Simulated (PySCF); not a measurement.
**Two runs on C₃H₆SSi**

System: C₃H₆SSi.
Method of the first run: GIAO PBE0/6-31G NMR shielding, non-relativistic, gas phase (PySCF 2.14.0).

The geometry comes from this level: PBE0-D3(BJ)/def2-SVP. Text and figures count atoms from 1; the logs count them from 0 in places.

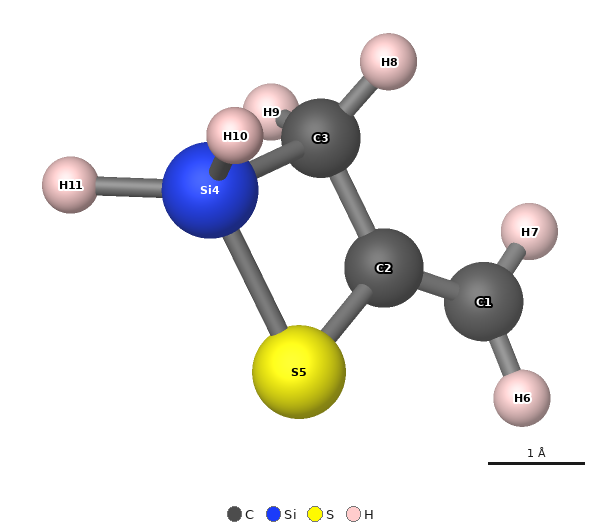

Fig. 1: The input geometry (ball-and-stick view, seen at a tilt; atoms are numbered from 1 in the order of the input).

### The input, the first run
```
{"job": {"kind": "nmr", "xc": "PBE0", "basis": "6-31G", "pop": true}, "charge": 0, "multiplicity": 1}
C      1.965688    -0.489386     0.402952
C      0.658977    -0.404123     0.150165
C     -0.135990     0.810871    -0.299318
Si    -1.797994    -0.082930    -0.163903
S     -0.516226    -1.756415     0.311232
H      2.430123    -1.420246     0.735864
H      2.603616     0.389416     0.277366
H      0.006844     1.682992     0.357160
H      0.119460     1.110930    -1.328544
H     -2.701254     0.355980     0.940228
H     -2.601617    -0.232344    -1.411937
```

The first line tells a small driver script what to run in PySCF; the rest is the geometry in Å.

Command:
```bash
OMP_NUM_THREADS=1 python <driver script> task.json out
```

Hardware: 1 CPU thread, shared host.

### Output (the first run)
```
coarse grid: 10232 points
cycle   1  E = -805.0824706767  dE =  6.022e-01  |g| = 3.614e-01  |ddm| = 3.283e+00
cycle   2  E = -805.0653318827  dE =  1.714e-02  |g| = 4.406e-01  |ddm| = 1.177e+00
cycle   3  E = -805.1238791514  dE = -5.855e-02  |g| = 7.186e-02  |ddm| = 6.199e-01
cycle   4  E = -805.1251711592  dE = -1.292e-03  |g| = 2.431e-02  |ddm| = 1.010e-01
cycle   5  E = -805.1253435608  dE = -1.724e-04  |g| = 2.645e-03  |ddm| = 3.958e-02
cycle   6  E = -805.1253454045  dE = -1.844e-06  |g| = 1.256e-03  |ddm| = 5.945e-03
final grid: 89528 points
cycle   7  E = -805.0645735867  dE = -2.127e-06  |g| = 7.892e-03  |ddm| = 2.217e-02
cycle   8  E = -805.0645563204  dE =  1.727e-05  |g| = 1.083e-02  |ddm| = 2.767e-02
cycle   9  E = -805.0645924872  dE = -3.617e-05  |g| = 5.787e-04  |ddm| = 1.744e-02
cycle  10  E = -805.0645925702  dE = -8.306e-08  |g| = 1.522e-04  |ddm| = 7.332e-04
cycle  11  E = -805.0645925771  dE = -6.898e-09  |g| = 3.985e-05  |ddm| = 2.690e-04
cycle  12  E = -805.0645925776  dE = -4.761e-10  |g| = 1.205e-05  |ddm| = 7.062e-05
converged SCF energy = -805.0645925776

GIAO shielding tensors (ppm)
atom      isotropic    diamagn.    paramagn.     s11        s22        s33       span
  0 C       88.184     256.232    -168.048    -12.616    119.858    157.310    169.925
  1 C       55.998     265.425    -209.427    -35.874     71.793    132.075    167.949
  2 C      173.627     251.766     -78.139    139.972    172.323    208.585     68.613
  3 Si     442.752     880.022    -437.269    391.827    454.181    482.249     90.422
  4 S      579.805    1055.941    -476.135    406.139    440.227    893.050    486.911
  5 H       27.205      30.235      -3.030     23.606     25.828     32.181      8.575
  6 H       27.157      31.250      -4.093     23.118     26.192     32.161      9.043
  7 H       29.870      30.861      -0.991     25.302     28.178     36.130     10.828
  8 H       29.645      30.627      -0.982     25.502     28.097     35.336      9.834
  9 H       27.678      28.423      -0.745     24.554     25.351     33.128      8.574
 10 H       27.777      28.436      -0.659     24.565     25.402     33.366      8.801
```

For the second run the input was changed thus:
```diff
-"basis": "6-31G"
+"basis": "STO-3G"
```

Predict how the results change.

The total energy of the second run is 5652.4 kcal/mol higher, which measures the change of settings and not a stability. The HOMO goes from −6.22 to −3.22 eV. The LUMO goes from −0.27 to 4.18 eV. The dipole moment goes from 2.53 to 1.80 D. Of all shieldings, the largest change is that of S5, by +106.5 ppm. The number of SCF iterations is the same. The basis functions go from 65 to 39.

### Output (the second run)
```
coarse grid: 10232 points
cycle   1  E = -796.0379605175  dE =  1.996e-01  |g| = 3.237e-01  |ddm| = 4.289e+00
cycle   2  E = -796.0342715495  dE =  3.689e-03  |g| = 3.652e-01  |ddm| = 1.218e+00
cycle   3  E = -796.0824180868  dE = -4.815e-02  |g| = 6.504e-02  |ddm| = 6.241e-01
cycle   4  E = -796.0836337892  dE = -1.216e-03  |g| = 1.991e-02  |ddm| = 1.065e-01
cycle   5  E = -796.0837556860  dE = -1.219e-04  |g| = 4.975e-03  |ddm| = 3.291e-02
cycle   6  E = -796.0837649082  dE = -9.222e-06  |g| = 9.270e-04  |ddm| = 1.021e-02
final grid: 89528 points
cycle   7  E = -796.0569111223  dE = -2.809e-06  |g| = 3.782e-03  |ddm| = 1.251e-02
cycle   8  E = -796.0569086247  dE =  2.498e-06  |g| = 4.697e-03  |ddm| = 1.274e-02
cycle   9  E = -796.0569160968  dE = -7.472e-06  |g| = 6.863e-04  |ddm| = 7.070e-03
cycle  10  E = -796.0569162420  dE = -1.452e-07  |g| = 5.581e-05  |ddm| = 9.453e-04
cycle  11  E = -796.0569162434  dE = -1.344e-09  |g| = 2.223e-05  |ddm| = 1.543e-04
cycle  12  E = -796.0569162436  dE = -2.005e-10  |g| = 4.540e-06  |ddm| = 4.417e-05
converged SCF energy = -796.0569162436

GIAO shielding tensors (ppm)
atom      isotropic    diamagn.    paramagn.     s11        s22        s33       span
  0 C      136.057     254.257    -118.201     43.675    157.578    206.918    163.243
  1 C      101.419     257.148    -155.730     23.408    104.577    176.270    152.862
  2 C      210.166     249.229     -39.063    182.605    206.794    241.098     58.493
  3 Si     533.730     869.951    -336.221    478.282    528.788    594.120    115.838
  4 S      686.260    1045.221    -358.961    452.114    615.311    991.357    539.244
  5 H       28.042      30.754      -2.711     24.944     25.829     33.354      8.411
  6 H       28.052      31.515      -3.463     24.400     26.148     33.606      9.206
  7 H       30.958      31.831      -0.872     26.580     28.029     38.266     11.686
  8 H       30.785      31.708      -0.923     26.658     28.048     37.647     10.989
  9 H       30.105      30.746      -0.641     26.722     27.335     36.258      9.536
 10 H       30.112      30.588      -0.476     26.739     27.207     36.390      9.651
```

### The two runs side by side

| quantity | the first run | the second run |
| --- | --- | --- |
| outcome | converged | converged |
| total energy (hartree) | −805.064593 | −796.056916 |
| HOMO (eV) | −6.22 | −3.22 |
| LUMO (eV) | −0.27 | 4.18 |
| dipole moment (D) | 2.53 | 1.80 |
| shielding of C1 (ppm) | 88.2 | 136.1 |
| shielding of C2 (ppm) | 56.0 | 101.4 |
| shielding of C3 (ppm) | 173.6 | 210.2 |
| shielding of Si4 (ppm) | 442.8 | 533.7 |
| shielding of S5 (ppm) | 579.8 | 686.3 |
| shielding of H10 (ppm) | 27.7 | 30.1 |
| shielding of H11 (ppm) | 27.8 | 30.1 |
| SCF iterations | 12 | 12 |
| basis functions | 65 | 39 |
| wall time (shared host) | 9.2 s | 4.7 s |

Hardware for the timed runs behind this: one thread of Arm Neoverse N1. The machines were shared with other jobs.
